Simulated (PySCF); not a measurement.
# Ag···Ca···H2N: magnetic exchange

What do calculations give for the magnetic exchange of Ag···Ca···H2N?

Programs: PySCF 2.14.0, with routines of our own; each step states its level. All values are computed. Atoms count from 0.

### 1 The system as given

5 atoms, charge 0, high-spin multiplicity 3; geometry from: GFN2-xTB fragments, placed rigidly.

The system (radical pair across a spacer): Ag···Ca···H2N. The radical centres are 7.21 Å apart, tilted by 45 degrees; the spin sites are atom 0 (1 unpaired) and atoms 1, 2, 3 (1 unpaired).

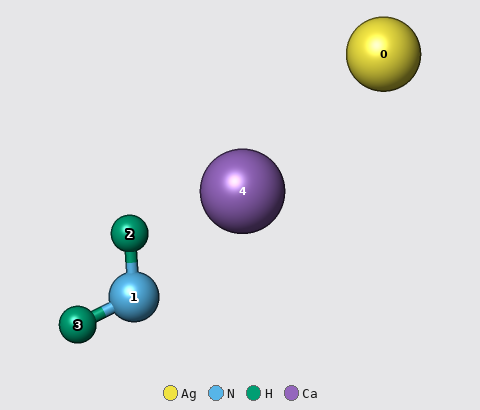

The starting geometry (silver yellow, nitrogen blue, hydrogen teal, calcium purple); sticks join atoms by distance alone.

### 2 Magnetic exchange: CASSCF and SC-NEVPT2/def2-TZVP (2,2)

What the job is given:

```
{"job": {"kind": "cas", "basis": "def2-TZVP", "active": "magnetic", "zfs": true}, "charge": 0, "high_spin_multiplicity": 3, "spin_sites": [[[0], 1], [[1, 2, 3], 1]]}
Ag    -0.000000     0.233100    -5.143500
N     -0.000000     0.233100     2.070100
H      0.587000    -0.349700     1.483100
H     -0.586900    -0.349700     2.657000
Ca    -0.000000     0.233100    -1.066800
```

Method: CASSCF and SC-NEVPT2/def2-TZVP spin states, gas phase.

Run with:

```
> OMP_NUM_THREADS=1 python exch_run.py task.json out
```

The driver reads the jobs from task.json and runs them one after another.

The log of the run:

```text
start orbitals: natural orbitals of the high-spin HF determinant (converged)
active space: 2 electrons in 2 orbitals, 23 closed; orbitals optimised for multiplicities 3 1
macro   0  E = -878.4303366161  dE =  0.000e+00  |g| = 7.588e-02
macro   1  E = -878.4334306909  dE = -3.094e-03  |g| = 3.452e-02
macro   2  E = -878.4347963157  dE = -1.366e-03  |g| = 2.573e-02
macro   3  E = -878.4355782291  dE = -7.819e-04  |g| = 2.026e-02
macro   4  E = -878.4357578723  dE = -1.796e-04  |g| = 1.263e-02
macro   5  E = -878.4358935075  dE = -1.356e-04  |g| = 9.378e-03
macro   6  E = -878.4359338060  dE = -4.030e-05  |g| = 7.307e-03
macro   7  E = -878.4359625300  dE = -2.872e-05  |g| = 3.451e-03
macro   8  E = -878.4359687554  dE = -6.225e-06  |g| = 2.475e-03
macro   9  E = -878.4359705104  dE = -1.755e-06  |g| = 1.029e-03
macro  10  E = -878.4359709161  dE = -4.056e-07  |g| = 4.680e-04
macro  11  E = -878.4359710517  dE = -1.356e-07  |g| = 2.639e-04
macro  12  E = -878.4359711074  dE = -5.572e-08  |g| = 1.947e-04
CASSCF converged, mean energy = -878.4359711074
2S+1 = 3  root 0  E(CAS) = -878.43423655  E(NEVPT2) = -879.29078311  occupations 1.000 1.000
2S+1 = 1  root 0  E(CAS) = -878.43770567  E(NEVPT2) = -879.29588427  occupations 1.232 0.768
2S+1 = 1  root 1  E(CAS) = -878.19535706  E(NEVPT2) = -879.42964270  occupations 1.999 0.001
2S+1 = 1  root 2  E(CAS) = -877.97972038  E(NEVPT2) = -878.89418747  occupations 2.000 0.000
D(spin-spin) = -0.0138 cm-1, E/D = 0.102
```

Wall time 10 s (1 thread of Arm Neoverse N1, shared host).

J and the spin gap of this run are not to be taken as properties: root 1 of multiplicity 1 falls 84 kcal/mol below the states compared once NEVPT2 is added, so the orbitals were not made for the lowest state.

Mulliken spin populations of the high-spin state:

```tsv
atom	value (e)
Ag0	0.90
N1	0.95
H2	0.01
H3	0.01
Ca4	0.13
```

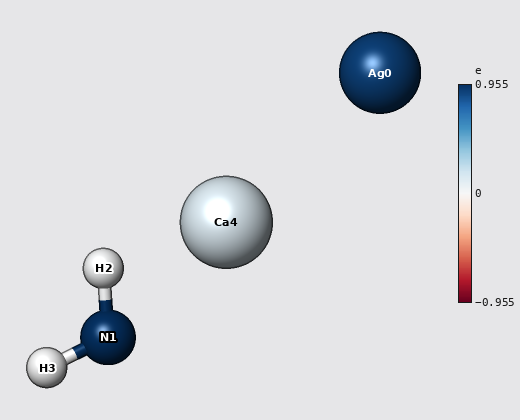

Mulliken spin populations of the high-spin state, as colours on the atoms.

### 3 Magnetic exchange: HF/def2-TZVP

What the job is given:

```
{"job": {"kind": "bs", "xc": "HF", "basis": "def2-TZVP", "rks": true}, "charge": 0, "high_spin_multiplicity": 3, "spin_sites": [[[0], 1], [[1, 2, 3], 1]]}
Ag    -0.000000     0.233100    -5.143500
N     -0.000000     0.233100     2.070100
H      0.587000    -0.349700     1.483100
H     -0.586900    -0.349700     2.657000
Ca    -0.000000     0.233100    -1.066800
```

Level: HF/def2-TZVP high-spin, broken-symmetry and restricted single points, gas phase.

The log of the run:

```text
high-spin state, multiplicity 3
final grid: 49256 points
cycle   1  E = -877.1742612471  dE = -1.030e+01  |g| = 1.823e+00  |ddm| = 3.927e+00
cycle   2  E = -842.0773302754  dE =  3.510e+01  |g| = 3.983e+00  |ddm| = 5.939e+00
cycle   3  E = -877.3553934142  dE = -3.528e+01  |g| = 1.308e+00  |ddm| = 6.024e+00
cycle   4  E = -877.9364243688  dE = -5.810e-01  |g| = 6.522e-01  |ddm| = 1.547e+00
cycle   5  E = -878.4014630849  dE = -4.650e-01  |g| = 1.425e-01  |ddm| = 1.797e+00
cycle   6  E = -878.4239232116  dE = -2.246e-02  |g| = 6.236e-02  |ddm| = 3.321e-01
cycle   7  E = -878.4342861602  dE = -1.036e-02  |g| = 3.566e-02  |ddm| = 2.315e-01
cycle   8  E = -878.4397766647  dE = -5.491e-03  |g| = 1.864e-02  |ddm| = 2.055e-01
cycle   9  E = -878.4416594289  dE = -1.883e-03  |g| = 1.311e-02  |ddm| = 1.374e-01
cycle  10  E = -878.4423668720  dE = -7.074e-04  |g| = 6.084e-03  |ddm| = 7.958e-02
cycle  11  E = -878.4426918859  dE = -3.250e-04  |g| = 5.128e-03  |ddm| = 4.285e-02
cycle  12  E = -878.4429757692  dE = -2.839e-04  |g| = 4.561e-03  |ddm| = 3.912e-02
cycle  13  E = -878.4433703288  dE = -3.946e-04  |g| = 3.837e-03  |ddm| = 6.307e-02
cycle  14  E = -878.4437757936  dE = -4.055e-04  |g| = 2.635e-03  |ddm| = 8.689e-02
cycle  15  E = -878.4439599320  dE = -1.841e-04  |g| = 1.437e-03  |ddm| = 7.162e-02
cycle  16  E = -878.4439842588  dE = -2.433e-05  |g| = 1.115e-03  |ddm| = 1.383e-02
cycle  17  E = -878.4440074860  dE = -2.323e-05  |g| = 7.827e-04  |ddm| = 2.131e-02
cycle  18  E = -878.4440169870  dE = -9.501e-06  |g| = 6.265e-04  |ddm| = 1.130e-02
cycle  19  E = -878.4440267030  dE = -9.716e-06  |g| = 4.480e-04  |ddm| = 1.401e-02
cycle  20  E = -878.4440312020  dE = -4.499e-06  |g| = 3.100e-04  |ddm| = 8.963e-03
cycle  21  E = -878.4440337177  dE = -2.516e-06  |g| = 2.114e-04  |ddm| = 8.053e-03
cycle  22  E = -878.4440346038  dE = -8.860e-07  |g| = 1.470e-04  |ddm| = 4.373e-03
cycle  23  E = -878.4440349808  dE = -3.771e-07  |g| = 1.141e-04  |ddm| = 2.412e-03
cycle  24  E = -878.4440351674  dE = -1.865e-07  |g| = 9.833e-05  |ddm| = 1.248e-03
cycle  25  E = -878.4440354033  dE = -2.360e-07  |g| = 8.376e-05  |ddm| = 1.709e-03
cycle  26  E = -878.4440356546  dE = -2.513e-07  |g| = 6.600e-05  |ddm| = 2.242e-03
cycle  27  E = -878.4440358826  dE = -2.280e-07  |g| = 4.717e-05  |ddm| = 2.853e-03
cycle  28  E = -878.4440359542  dE = -7.163e-08  |g| = 3.969e-05  |ddm| = 1.248e-03
cycle  29  E = -878.4440360051  dE = -5.092e-08  |g| = 3.229e-05  |ddm| = 1.109e-03
cycle  30  E = -878.4440360387  dE = -3.357e-08  |g| = 2.465e-05  |ddm| = 1.012e-03
cycle  31  E = -878.4440360589  dE = -2.016e-08  |g| = 1.696e-05  |ddm| = 1.031e-03
cycle  32  E = -878.4440360633  dE = -4.425e-09  |g| = 1.309e-05  |ddm| = 4.087e-04
converged SCF energy = -878.4440360633

broken-symmetry state, M_S = 0, start: spins of the second site flipped
final grid: 49256 points
cycle   1  E = -878.4409907728  dE = -1.254e-02  |g| = 3.558e-02  |ddm| = 1.937e-01
cycle   2  E = -878.4438989536  dE = -2.908e-03  |g| = 1.866e-02  |ddm| = 1.014e-01
cycle   3  E = -878.4457979365  dE = -1.899e-03  |g| = 1.123e-02  |ddm| = 1.095e-01
cycle   4  E = -878.4468749943  dE = -1.077e-03  |g| = 8.589e-03  |ddm| = 8.435e-02
cycle   5  E = -878.4477374397  dE = -8.624e-04  |g| = 6.347e-03  |ddm| = 8.560e-02
cycle   6  E = -878.4483483722  dE = -6.109e-04  |g| = 4.488e-03  |ddm| = 8.146e-02
cycle   7  E = -878.4486865225  dE = -3.382e-04  |g| = 2.497e-03  |ddm| = 7.666e-02
cycle   8  E = -878.4487730639  dE = -8.654e-05  |g| = 1.612e-03  |ddm| = 3.145e-02
cycle   9  E = -878.4488088252  dE = -3.576e-05  |g| = 1.295e-03  |ddm| = 1.794e-02
cycle  10  E = -878.4488335484  dE = -2.472e-05  |g| = 1.056e-03  |ddm| = 1.354e-02
cycle  11  E = -878.4488625804  dE = -2.903e-05  |g| = 7.242e-04  |ddm| = 2.125e-02
cycle  12  E = -878.4488790276  dE = -1.645e-05  |g| = 4.193e-04  |ddm| = 2.111e-02
cycle  13  E = -878.4488828038  dE = -3.776e-06  |g| = 2.775e-04  |ddm| = 9.916e-03
cycle  14  E = -878.4488841172  dE = -1.313e-06  |g| = 1.983e-04  |ddm| = 5.201e-03
cycle  15  E = -878.4488846330  dE = -5.158e-07  |g| = 1.620e-04  |ddm| = 2.248e-03
cycle  16  E = -878.4488850441  dE = -4.111e-07  |g| = 1.272e-04  |ddm| = 2.060e-03
cycle  17  E = -878.4488853843  dE = -3.402e-07  |g| = 9.163e-05  |ddm| = 2.295e-03
cycle  18  E = -878.4488855676  dE = -1.833e-07  |g| = 5.825e-05  |ddm| = 1.893e-03
cycle  19  E = -878.4488856361  dE = -6.851e-08  |g| = 3.388e-05  |ddm| = 1.265e-03
cycle  20  E = -878.4488856555  dE = -1.937e-08  |g| = 1.932e-05  |ddm| = 7.026e-04
cycle  21  E = -878.4488856590  dE = -3.562e-09  |g| = 1.285e-05  |ddm| = 2.483e-04
converged SCF energy = -878.4488856590

<S^2> high spin = 2.2731, broken symmetry = 1.1987
E(HS) - E(BS) = 1064.36 cm-1
J_noodleman = -1064.36 cm-1
J_unprojected = -532.18 cm-1
J_yamaguchi = -990.64 cm-1

restricted closed-shell singlet
final grid: 49256 points
cycle   1  E = -877.4103701852  dE =  8.179e-01  |g| = 1.377e+00  |ddm| = 2.354e+00
cycle   2  E = -876.1048776702  dE =  1.305e+00  |g| = 2.822e+00  |ddm| = 3.527e+00
cycle   3  E = -878.1255209553  dE = -2.021e+00  |g| = 9.203e-01  |ddm| = 2.465e+00
cycle   4  E = -878.3440070356  dE = -2.185e-01  |g| = 3.895e-01  |ddm| = 6.187e-01
cycle   5  E = -878.4061571386  dE = -6.215e-02  |g| = 1.765e-01  |ddm| = 5.078e-01
cycle   6  E = -878.4241427798  dE = -1.799e-02  |g| = 3.401e-02  |ddm| = 3.452e-01
cycle   7  E = -878.4262941930  dE = -2.151e-03  |g| = 1.301e-02  |ddm| = 1.588e-01
cycle   8  E = -878.4265275273  dE = -2.333e-04  |g| = 5.785e-03  |ddm| = 5.384e-02
cycle   9  E = -878.4265558116  dE = -2.828e-05  |g| = 2.604e-03  |ddm| = 1.566e-02
cycle  10  E = -878.4265635418  dE = -7.730e-06  |g| = 8.763e-04  |ddm| = 9.276e-03
cycle  11  E = -878.4265650006  dE = -1.459e-06  |g| = 3.368e-04  |ddm| = 4.363e-03
cycle  12  E = -878.4265652318  dE = -2.312e-07  |g| = 1.152e-04  |ddm| = 1.843e-03
cycle  13  E = -878.4265652581  dE = -2.629e-08  |g| = 3.580e-05  |ddm| = 7.155e-04
cycle  14  E = -878.4265652597  dE = -1.578e-09  |g| = 1.093e-05  |ddm| = 1.541e-04
converged SCF energy = -878.4265652597
```

Run time: 6.6 s. Hardware: 1 thread of Arm Neoverse N1, shared host.

The high-spin determinant is itself spin-contaminated (⟨S²⟩ 2.27 against 2.00), which the projection doesn't allow for.

From this job:

```tsv
quantity	value
J (Yamaguchi)	-991 cm⁻¹
low less high spin, projected	-6.4 kcal/mol
closed shell less high spin (no spin gap: the broken-symmetry state lies far lower)	11.0 kcal/mol
```

### 4 Magnetic exchange: r2SCAN/def2-TZVP

What the job is given:

```
{"job": {"kind": "bs", "xc": "r2SCAN", "grid": 2, "basis": "def2-TZVP", "rks": true}, "charge": 0, "high_spin_multiplicity": 3, "spin_sites": [[[0], 1], [[1, 2, 3], 1]]}
Ag    -0.000000     0.233100    -5.143500
N     -0.000000     0.233100     2.070100
H      0.587000    -0.349700     1.483100
H     -0.586900    -0.349700     2.657000
Ca    -0.000000     0.233100    -1.066800
```

Level: r2SCAN/def2-TZVP high-spin, broken-symmetry and restricted single points, gas phase.

The log of the run:

```text
high-spin state, multiplicity 3
final grid: 49256 points
cycle   1  E = -880.3468747037  dE =  3.859e-02  |g| = 3.284e-01  |ddm| = 8.921e-01
cycle   2  E = -876.4428660491  dE =  3.904e+00  |g| = 1.405e+00  |ddm| = 2.100e+00
cycle   3  E = -880.3413000457  dE = -3.898e+00  |g| = 3.107e-01  |ddm| = 2.081e+00
cycle   4  E = -880.3786488924  dE = -3.735e-02  |g| = 2.071e-01  |ddm| = 1.572e-01
cycle   5  E = -880.2372376417  dE =  1.414e-01  |g| = 4.159e-01  |ddm| = 1.187e+00
cycle   6  E = -880.3860022455  dE = -1.488e-01  |g| = 2.123e-01  |ddm| = 6.699e-01
cycle   7  E = -880.4298496657  dE = -4.385e-02  |g| = 2.720e-02  |ddm| = 4.477e-01
cycle   8  E = -880.4031823710  dE =  2.667e-02  |g| = 1.534e-01  |ddm| = 4.066e-01
cycle   9  E = -880.4301439031  dE = -2.696e-02  |g| = 2.766e-02  |ddm| = 2.983e-01
cycle  10  E = -880.4307757880  dE = -6.319e-04  |g| = 1.533e-02  |ddm| = 4.068e-02
cycle  11  E = -880.4309085815  dE = -1.328e-04  |g| = 1.082e-02  |ddm| = 1.999e-02
cycle  12  E = -880.4307368293  dE =  1.718e-04  |g| = 1.649e-02  |ddm| = 1.691e-02
cycle  13  E = -880.4309165978  dE = -1.798e-04  |g| = 9.378e-03  |ddm| = 1.345e-02
cycle  14  E = -880.4310131409  dE = -9.654e-05  |g| = 4.849e-04  |ddm| = 1.991e-02
cycle  15  E = -880.4310111642  dE =  1.977e-06  |g| = 1.463e-03  |ddm| = 2.716e-03
cycle  16  E = -880.4310133349  dE = -2.171e-06  |g| = 5.360e-05  |ddm| = 2.942e-03
cycle  17  E = -880.4310133377  dE = -2.856e-09  |g| = 6.583e-05  |ddm| = 3.396e-04
converged SCF energy = -880.4310133377

broken-symmetry state, M_S = 0, start: spins of the second site flipped
final grid: 49256 points
cycle   1  E = -880.4253056582  dE = -9.808e-03  |g| = 1.597e-01  |ddm| = 9.673e-01
cycle   2  E = -878.3062761081  dE =  2.119e+00  |g| = 1.603e+00  |ddm| = 1.672e+00
cycle   3  E = -880.4064027134  dE = -2.100e+00  |g| = 2.564e-01  |ddm| = 1.475e+00
cycle   4  E = -880.4442844123  dE = -3.788e-02  |g| = 5.210e-02  |ddm| = 2.444e-01
cycle   5  E = -880.4459902320  dE = -1.706e-03  |g| = 2.068e-02  |ddm| = 6.045e-02
cycle   6  E = -880.4461738377  dE = -1.836e-04  |g| = 1.048e-02  |ddm| = 4.501e-02
cycle   7  E = -880.4462444423  dE = -7.060e-05  |g| = 3.521e-03  |ddm| = 3.175e-02
cycle   8  E = -880.4462647599  dE = -2.032e-05  |g| = 1.112e-03  |ddm| = 1.580e-02
cycle   9  E = -880.4462698945  dE = -5.135e-06  |g| = 7.460e-04  |ddm| = 7.626e-03
cycle  10  E = -880.4462727317  dE = -2.837e-06  |g| = 8.309e-04  |ddm| = 8.096e-03
cycle  11  E = -880.4462743888  dE = -1.657e-06  |g| = 3.671e-04  |ddm| = 6.589e-03
cycle  12  E = -880.4462748009  dE = -4.121e-07  |g| = 2.591e-04  |ddm| = 4.227e-03
cycle  13  E = -880.4462749316  dE = -1.307e-07  |g| = 5.232e-05  |ddm| = 1.715e-03
cycle  14  E = -880.4462749473  dE = -1.565e-08  |g| = 3.595e-05  |ddm| = 6.366e-04
cycle  15  E = -880.4462749515  dE = -4.234e-09  |g| = 1.610e-05  |ddm| = 2.801e-04
converged SCF energy = -880.4462749515

<S^2> high spin = 2.0351, broken symmetry = 0.2515
E(HS) - E(BS) = 3349.54 cm-1
J_noodleman = -3349.54 cm-1
J_unprojected = -1674.77 cm-1
J_yamaguchi = -1878.01 cm-1

restricted closed-shell singlet
final grid: 49256 points
cycle   1  E = -876.2818742013  dE =  4.127e+00  |g| = 2.328e+00  |ddm| = 2.760e+00
cycle   2  E = -771.7777113208  dE =  1.045e+02  |g| = 1.651e+01  |ddm| = 1.590e+01
cycle   3  E = -847.4696465274  dE = -7.569e+01  |g| = 8.860e+00  |ddm| = 1.057e+01
cycle   4  E = -869.7585493383  dE = -2.229e+01  |g| = 5.007e+00  |ddm| = 8.453e+00
cycle   5  E = -876.6386832338  dE = -6.880e+00  |g| = 3.296e+00  |ddm| = 3.662e+00
cycle   6  E = -877.9551238936  dE = -1.316e+00  |g| = 2.538e+00  |ddm| = 5.122e+00
cycle   7  E = -879.9290044097  dE = -1.974e+00  |g| = 1.326e+00  |ddm| = 4.545e+00
cycle   8  E = -879.5011883163  dE =  4.278e-01  |g| = 1.197e+00  |ddm| = 3.144e+00
cycle   9  E = -880.3418362084  dE = -8.406e-01  |g| = 5.338e-01  |ddm| = 3.161e+00
cycle  10  E = -874.6431174580  dE =  5.699e+00  |g| = 3.084e+00  |ddm| = 3.151e+00
cycle  11  E = -880.3944415590  dE = -5.751e+00  |g| = 3.938e-01  |ddm| = 2.558e+00
cycle  12  E = -880.4328775031  dE = -3.844e-02  |g| = 1.512e-01  |ddm| = 9.592e-01
cycle  13  E = -880.4306736402  dE =  2.204e-03  |g| = 1.711e-01  |ddm| = 8.137e-01
cycle  14  E = -880.4456172296  dE = -1.494e-02  |g| = 2.385e-02  |ddm| = 4.525e-01
cycle  15  E = -880.4458221266  dE = -2.049e-04  |g| = 6.003e-03  |ddm| = 5.132e-02
cycle  16  E = -880.4458316810  dE = -9.554e-06  |g| = 2.335e-03  |ddm| = 1.495e-02
cycle  17  E = -880.4458345602  dE = -2.879e-06  |g| = 4.299e-04  |ddm| = 6.388e-03
cycle  18  E = -880.4458346256  dE = -6.537e-08  |g| = 1.558e-04  |ddm| = 7.709e-04
cycle  19  E = -880.4458346314  dE = -5.856e-09  |g| = 5.698e-05  |ddm| = 3.670e-04
converged SCF energy = -880.4458346314
```

It took 63 s on 1 thread of Arm Neoverse N1, shared host.

J and the spin gap of this run are not to be taken as properties: the broken-symmetry state has ⟨S²⟩ 0.25 where antiparallel sites give about 1.0, so the electrons meant to stay apart are largely paired.

Key values:

```tsv
quantity	value
closed shell less high spin	-9.3 kcal/mol
```

### 5 Magnetic exchange: CASSCF and SC-NEVPT2/def2-TZVP (4,4)

What the job is given:

```
{"job": {"kind": "cas", "basis": "def2-TZVP", "active": "natural", "max": 6, "thr": 0.008, "zfs": false}, "charge": 0, "high_spin_multiplicity": 3, "spin_sites": [[[0], 1], [[1, 2, 3], 1]]}
Ag    -0.000000     0.233100    -5.143500
N     -0.000000     0.233100     2.070100
H      0.587000    -0.349700     1.483100
H     -0.586900    -0.349700     2.657000
Ca    -0.000000     0.233100    -1.066800
```

With the program's defaults for keys left out, this is: CASSCF and SC-NEVPT2/def2-TZVP spin states, gas phase.

The log of the run:

```text
start orbitals: natural orbitals of the high-spin HF determinant (converged)
active space: 4 electrons in 4 orbitals, 22 closed; orbitals optimised for multiplicities 3 1
macro   0  E = -878.4469233604  dE =  0.000e+00  |g| = 4.121e-02
macro   1  E = -878.4483164932  dE = -1.393e-03  |g| = 2.111e-02
macro   2  E = -878.4489498809  dE = -6.334e-04  |g| = 1.646e-02
macro   3  E = -878.4491502936  dE = -2.004e-04  |g| = 1.104e-02
macro   4  E = -878.4497605142  dE = -6.102e-04  |g| = 1.923e-02
macro   5  E = -878.4503973663  dE = -6.369e-04  |g| = 3.280e-02
macro   6  E = -878.4503131920  step rejected
macro   7  E = -878.4508542092  dE = -4.568e-04  |g| = 3.785e-02
macro   8  E = -878.4509811499  dE = -1.269e-04  |g| = 5.360e-02
macro   9  E = -878.4526159609  dE = -1.635e-03  |g| = 2.878e-02
macro  10  E = -878.4535266695  dE = -9.107e-04  |g| = 1.750e-02
macro  11  E = -878.4536715466  dE = -1.449e-04  |g| = 1.212e-02
macro  12  E = -878.4538165145  dE = -1.450e-04  |g| = 9.239e-03
macro  13  E = -878.4538945128  dE = -7.800e-05  |g| = 1.056e-02
macro  14  E = -878.4539912534  dE = -9.674e-05  |g| = 8.175e-03
macro  15  E = -878.4540670771  dE = -7.582e-05  |g| = 7.333e-03
macro  16  E = -878.4541208507  dE = -5.377e-05  |g| = 5.498e-03
macro  17  E = -878.4541555325  dE = -3.468e-05  |g| = 4.858e-03
macro  18  E = -878.4541788522  dE = -2.332e-05  |g| = 3.858e-03
macro  19  E = -878.4541931395  dE = -1.429e-05  |g| = 2.545e-03
macro  20  E = -878.4542006950  dE = -7.556e-06  |g| = 1.823e-03
macro  21  E = -878.4542048121  dE = -4.117e-06  |g| = 1.488e-03
macro  22  E = -878.4542077467  dE = -2.935e-06  |g| = 1.260e-03
macro  23  E = -878.4542089782  dE = -1.231e-06  |g| = 8.774e-04
macro  24  E = -878.4542101434  dE = -1.165e-06  |g| = 7.301e-04
macro  25  E = -878.4542104444  dE = -3.010e-07  |g| = 6.626e-04
macro  26  E = -878.4542108394  dE = -3.950e-07  |g| = 3.802e-04
macro  27  E = -878.4542109790  dE = -1.396e-07  |g| = 3.866e-04
macro  28  E = -878.4542110713  dE = -9.229e-08  |g| = 2.089e-04
CASSCF converged, mean energy = -878.4542110713
2S+1 = 3  root 0  E(CAS) = -878.44269456  E(NEVPT2) = -879.29822292  occupations 1.875 1.011 0.995 0.119
2S+1 = 1  root 0  E(CAS) = -878.46572758  E(NEVPT2) = -879.32379236  occupations 1.893 1.761 0.253 0.093
```

Run time: 5.1 s. Hardware: 1 thread of Arm Neoverse N1, shared host.

J and the spin gap of this run are not to be taken as properties: the high-spin state holds 1.01 and 0.38 unpaired electrons on sites meant for 1 and 1.

[end of part 1 of 2]
